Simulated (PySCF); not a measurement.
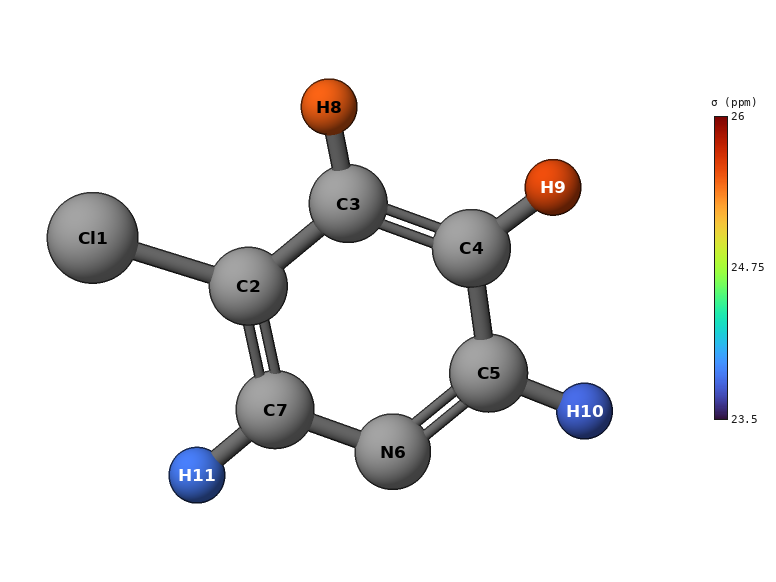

Atoms are coloured by their isotropic NMR shieldings (H only, the others grey). The computed structure is the end point of a PBE0-D3(BJ)/def2-SVP optimisation. No frequency run is at hand to confirm it as a minimum. Level of theory: GIAO PBE0/pcSseg-0 NMR shielding, non-relativistic, gas phase (PySCF 2.14.0).

List the isotropic NMR shieldings of the H atoms.

| atom | σ (ppm) |
| --- | --- |
| H8 | 25.48 |
| H9 | 25.56 |
| H10 | 23.81 |
| H11 | 23.87 |

The PBE0/pcSseg-0 NMR shielding run behind this (11 atoms in its input) needed 4.8 s (wall time) on one thread (processor not recorded).
